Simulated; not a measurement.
# ClGaH2O: molecular dynamics

Purpose: to follow the molecule's vibrations and see whether its bonds hold. The start is relaxed first. Runs: 250 steps of 0.5 fs under a Nosé-Hoover thermostat at 50 K; 250 steps of 0.5 fs at constant energy, with velocities drawn for 300 K.

Program: an electronic-structure code. Level of theory: RHF/def2-SVP. These are calculated values, not measurements.

**1. The system as given**

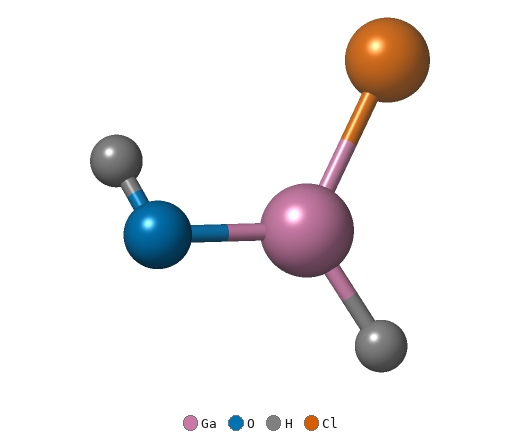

Start, viewed from a chosen angle; gallium pink, oxygen blue, hydrogen grey, chlorine orange.

Structure file:

```xyz
5

Ga    0.0000    0.0000    0.0000
O     0.0000    0.0000    1.7900
H    -0.9095   -0.2814    2.1271
H     1.3596    0.0000   -0.7850
Cl   -1.9398    0.0000   -1.1200
```

**2. Preparing the start**

File input.yaml:

```yaml
crystal:
  periodic: [false, false, false]
  atoms:
    - { symbol: Ga, position_ang: [0.0, 0.0, 0.0] }
    - { symbol: O, position_ang: [0.0, 0.0, 1.79] }
    - { symbol: H, position_ang: [-0.9095, -0.2814, 2.1271] }
    - { symbol: H, position_ang: [1.3596, 0.0, -0.785] }
    - { symbol: Cl, position_ang: [-1.9398, 0.0, -1.12] }
basis:
  gaussian: { orbitals: def2-SVP }
hamiltonian:
  xc: hf
relax:
  f_tol: 0.02
  max_steps: 40
```

Command:

```bash
$ dft run input.yaml --threads 1 --pin off --max-ram 2048MiB --backend cpu --events-out ev --progress --plain --runs-dir out
```

What it wrote (excerpt; [...] marks lines left out):

```text
Warning: RAYON_NUM_THREADS=1 ignored (pool sized by the plan → 1); use --threads N
[...]
Functional definition: HF
[...]
753 factors; integrals over basis functions are off by at most 2.9e-4 eV
[...]
mean field -66896.48473563 eV, -2458.4004699686 hartree, gradient 2.2e-5 eV, S^2 0.000000; 0 other end points of the search recorded, 0 dependent functions left out
[...]
reference -66896.48473563 eV, -2458.4004699686 hartree; 29, 29 occupied and 45, 45 virtual orbitals, 753 factors
relax step   1: F+E_penalty+E_count = -66896.48473563 eV  Δ(F+E_penalty+E_count) = +0.000e0 eV  max|allowed force component| = 3.295e0 eV/Å  Δτ_max = 0.0000 Å  (28 SCF iters, accepted)
[...]
relax step   6: F+E_penalty+E_count = -66896.72237306 eV  Δ(F+E_penalty+E_count) = -1.928e-3 eV  max|allowed force component| = 2.737e-2 eV/Å  Δτ_max = 0.0203 Å  (24 SCF iters, accepted)
[...]
relax step   7: F+E_penalty+E_count = -66896.72240307 eV  Δ(F+E_penalty+E_count) = -3.002e-5 eV  max|allowed force component| = 3.082e-3 eV/Å  Δτ_max = 0.0016 Å  (19 SCF iters, accepted)
753 factors; integrals over basis functions are off by at most 3.1e-4 eV
mean field -66896.72240307 eV, -2458.4092040859 hartree, gradient 3.1e-5 eV, S^2 0.000000; 1 other end points of the search recorded, 0 dependent functions left out
[...]
reference -66896.72240307 eV, -2458.4092040859 hartree; 29, 29 occupied and 45, 45 virtual orbitals, 753 factors
Total energy: -66896.72240307 eV, -2458.4092040859 hartree
Atom 0 at     0.011399    -0.024751    -0.029788 Å, force     0.002411     0.000128    -0.001845 eV/Å
Atom 1 at    -0.069277    -0.120414     1.725691 Å, force     0.001188     0.000053    -0.000384 eV/Å
Atom 2 at    -0.901734    -0.166933     2.168717 Å, force    -0.000944    -0.000058     0.000817 eV/Å
Atom 3 at     1.356486     0.052630    -0.788302 Å, force    -0.003082    -0.000153     0.001633 eV/Å
Atom 4 at    -1.886574    -0.021932    -1.064218 Å, force     0.000427     0.000030    -0.000222 eV/Å
Dipole moment:     0.095120    -0.000377     0.056210 e Å
```

Wall time 21 s (1 thread of Intel Xeon Platinum 8259CL at 2.50GHz (Skylake/Cascade Lake), shared host); peak memory 0.15 GiB.

Relaxation path:

```tsv
step	energy from step 1 (eV)	largest force component (eV/Å)
1	0.0000	3.2949
2	-0.0472	3.4472
3	-0.1716	1.7437
4	-0.1820	1.2919
5	-0.2357	0.1701
6	-0.2376	0.0274
7	-0.2377	0.0031
```

Step 1 is the start.

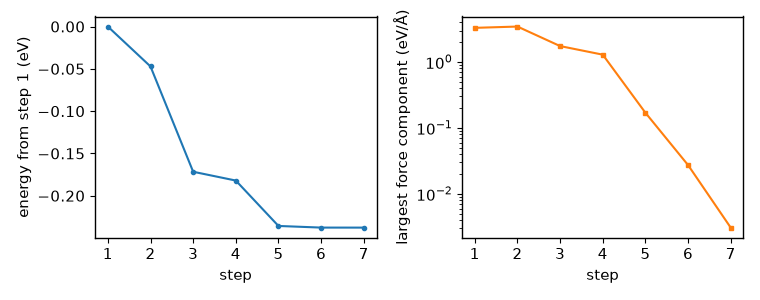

Energy and largest force along the relaxation.

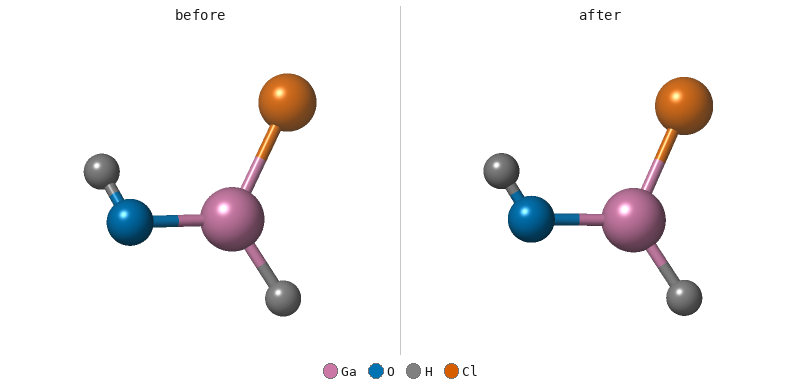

The structure before (left) and after (right), drawn at the same scale.

After: Bond lengths: Ga1–O2 1.760 Å, O2–H3 0.944 Å, Ga1–H4 1.546 Å, Ga1–Cl5 2.162 Å. Angles: Ga1–O2–H3 120.7°, O2–Ga1–H4 122.1°, O2–Ga1–Cl5 115.9°, H4–Ga1–Cl5 121.9°.

**3. Run 1**

250 steps of 0.5 fs under a Nosé-Hoover thermostat at 50 K, from the relaxed start.

File input.yaml:

```yaml
crystal:
  periodic: [false, false, false]
  atoms:
    - { symbol: Ga, position_ang: [0.011399, -0.024751, -0.029788] }
    - { symbol: O, position_ang: [-0.069277, -0.120414, 1.725691] }
    - { symbol: H, position_ang: [-0.901734, -0.166933, 2.168717] }
    - { symbol: H, position_ang: [1.356486, 0.05263, -0.788302] }
    - { symbol: Cl, position_ang: [-1.886574, -0.021932, -1.064218] }
basis:
  gaussian: { orbitals: def2-SVP }
hamiltonian:
  xc: hf
md:
  timestep: 0.5
  n_steps: 250
  ensemble: nvt_nose_hoover
  temperature: 50.0
  initial_velocities: maxwell_boltzmann
  seed: 286635
```

Command:

```bash
$ dft run input.yaml --threads 1 --pin off --max-ram 2048MiB --backend cpu --events-out ev --progress --plain --runs-dir out
```

What it wrote (excerpt; [...] marks lines left out):

```text
Warning: RAYON_NUM_THREADS=1 ignored (pool sized by the plan → 1); use --threads N
[...]
[... 1 set-up line as earlier in the session ...]
[...]
752 factors; integrals over basis functions are off by at most 3.1e-4 eV
[...]
mean field -66896.72240199 eV, -2458.4092040460 hartree, gradient 1.4e-5 eV, S^2 0.000000; 0 other end points of the search recorded, 0 dependent functions left out
[...]
reference -66896.72240199 eV, -2458.4092040460 hartree; 29, 29 occupied and 45, 45 virtual orbitals, 752 factors
md step     0: t =     0.00 fs  T =    50.0 K  F+E_penalty+E_count = -66896.72240199 eV  E_kin = 0.019389 eV  conserved = -66896.70301299 eV  (28 SCF iters)
[...]
md step    19: t =     9.50 fs  T =    28.5 K  F+E_penalty+E_count = -66896.71403154 eV  E_kin = 0.011048 eV  conserved = -66896.70299728 eV  (19 SCF iters)
[...]
md step    38: t =    19.00 fs  T =    20.1 K  F+E_penalty+E_count = -66896.71072961 eV  E_kin = 0.007813 eV  conserved = -66896.70299958 eV  (18 SCF iters)
[...]
md step    57: t =    28.50 fs  T =    17.7 K  F+E_penalty+E_count = -66896.70965607 eV  E_kin = 0.006881 eV  conserved = -66896.70300027 eV  (18 SCF iters)
[...]
md step    74: t =    37.00 fs  T =    25.7 K  F+E_penalty+E_count = -66896.71253332 eV  E_kin = 0.009974 eV  conserved = -66896.70300341 eV  (19 SCF iters)
md step    75: t =    37.50 fs  T =    26.6 K  F+E_penalty+E_count = -66896.71283804 eV  E_kin = 0.010296 eV  conserved = -66896.70300437 eV  (19 SCF iters)
```

**4. The output, continued: dynamics from the start**

The log, continued (excerpt; [...] marks lines left out):

```text
md step    76: t =    38.00 fs  T =    27.3 K  F+E_penalty+E_count = -66896.71312107 eV  E_kin = 0.010596 eV  conserved = -66896.70300674 eV  (18 SCF iters)
[...]
md step   100: t =    50.00 fs  T =    16.4 K  F+E_penalty+E_count = -66896.70836029 eV  E_kin = 0.006347 eV  conserved = -66896.70299612 eV  (19 SCF iters)
[...]
md step   124: t =    62.00 fs  T =    15.9 K  F+E_penalty+E_count = -66896.70778210 eV  E_kin = 0.006180 eV  conserved = -66896.70300709 eV  (19 SCF iters)
[...]
md step   148: t =    74.00 fs  T =    36.3 K  F+E_penalty+E_count = -66896.71478896 eV  E_kin = 0.014075 eV  conserved = -66896.70300065 eV  (29 SCF iters)
[...]
md step   170: t =    85.00 fs  T =    51.8 K  F+E_penalty+E_count = -66896.71883455 eV  E_kin = 0.020081 eV  conserved = -66896.70300520 eV  (25 SCF iters)
md step   171: t =    85.50 fs  T =    51.0 K  F+E_penalty+E_count = -66896.71842423 eV  E_kin = 0.019766 eV  conserved = -66896.70300609 eV  (25 SCF iters)
```

**5. More of the same log: dynamics from the start**

The log, continued (excerpt; [...] marks lines left out):

```text
md step   172: t =    86.00 fs  T =    50.0 K  F+E_penalty+E_count = -66896.71794774 eV  E_kin = 0.019382 eV  conserved = -66896.70300729 eV  (29 SCF iters)
[...]
md step   191: t =    95.50 fs  T =    36.2 K  F+E_penalty+E_count = -66896.71105946 eV  E_kin = 0.014032 eV  conserved = -66896.70299683 eV  (22 SCF iters)
[...]
md step   210: t =   105.00 fs  T =    32.0 K  F+E_penalty+E_count = -66896.70803708 eV  E_kin = 0.012396 eV  conserved = -66896.70299529 eV  (19 SCF iters)
[...]
md step   229: t =   114.50 fs  T =    34.2 K  F+E_penalty+E_count = -66896.70758409 eV  E_kin = 0.013253 eV  conserved = -66896.70300830 eV  (19 SCF iters)
[...]
md step   248: t =   124.00 fs  T =    43.3 K  F+E_penalty+E_count = -66896.70939317 eV  E_kin = 0.016792 eV  conserved = -66896.70300394 eV  (26 SCF iters)
md step   249: t =   124.50 fs  T =    42.8 K  F+E_penalty+E_count = -66896.70910513 eV  E_kin = 0.016606 eV  conserved = -66896.70300334 eV  (25 SCF iters)
[...]
md step   250: t =   125.00 fs  T =    42.2 K  F+E_penalty+E_count = -66896.70876936 eV  E_kin = 0.016369 eV  conserved = -66896.70300443 eV  (29 SCF iters)
Total energy: -66896.70876936 eV, -2458.4087030561 hartree
Atom 0 at    -0.002468    -0.025689    -0.016191 Å, force    -0.187764     0.003936    -0.073699 eV/Å
Atom 1 at    -0.002711    -0.122123     1.743605 Å, force     0.003902     0.023342    -0.194419 eV/Å
Atom 2 at    -0.796243    -0.144106     2.250944 Å, force    -0.113396    -0.016412     0.030673 eV/Å
Atom 3 at     1.310771     0.058583    -0.816638 Å, force     0.128977    -0.002713    -0.019741 eV/Å
Atom 4 at    -1.891041    -0.020134    -1.100578 Å, force     0.168281    -0.008153     0.257186 eV/Å
Dipole moment:     0.078536     0.005210     0.118677 e Å
```

Wall time 8.5 min (1 thread of Intel Xeon Platinum 8259CL at 2.50GHz (Skylake/Cascade Lake), shared host); peak memory 0.15 GiB.

**6. The trajectory**

One step in 18; energies are changes from step 0:

```tsv
time (fs)	T (K)	potential energy change (meV/atom)	conserved energy change (meV/atom)
0.0	50	0.0	0.00
9.0	30	1.5	0.00
18.0	20	2.3	0.00
27.0	17	2.6	0.00
36.0	24	2.1	0.00
45.0	25	2.1	0.00
54.0	15	2.9	0.00
63.0	16	2.9	0.00
72.0	30	2.0	0.00
81.0	51	0.6	0.00
90.0	42	1.7	0.00
99.0	37	2.3	0.00
108.0	32	2.9	0.00
117.0	37	2.8	0.00
125.0	42	2.7	0.00
```

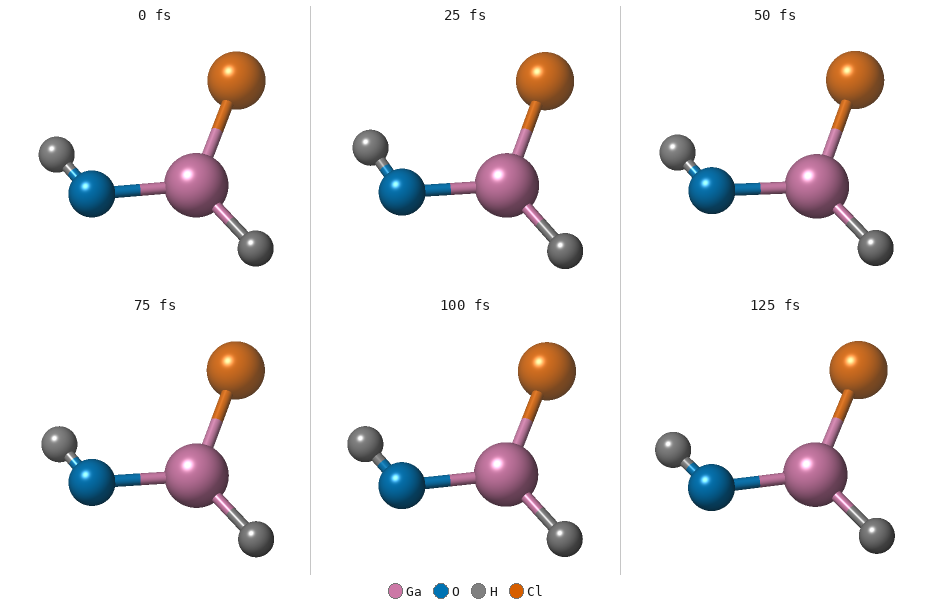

The system at six times, viewed from a chosen angle. Sticks join atoms within a bonding distance in each frame.

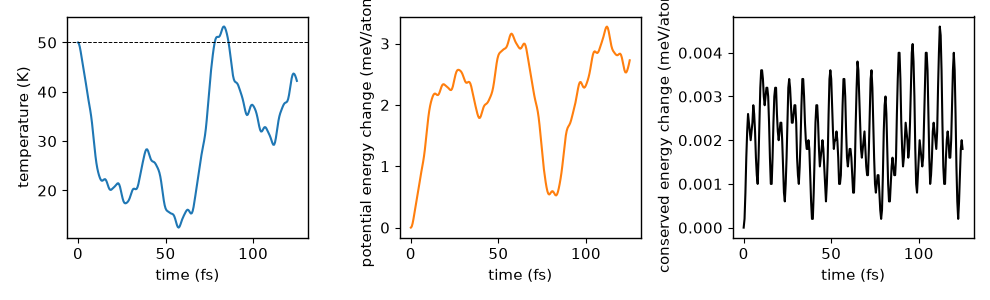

Time series of the run, each on its own scale. The dashed line is the set temperature.

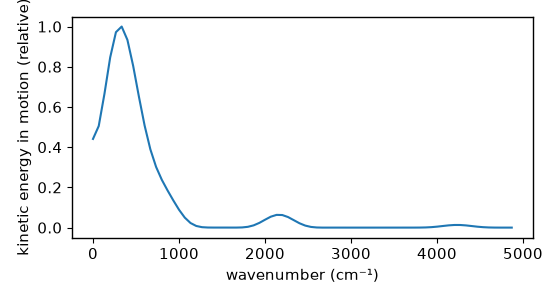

Power spectrum of the mass-weighted velocities; a run of 125 fs resolves no finer than about 530 cm⁻¹.

Maxima of the velocity power spectrum (cm⁻¹, relative height; resolution about 530 cm⁻¹): 330 (100).

[end of part 1 of 2]
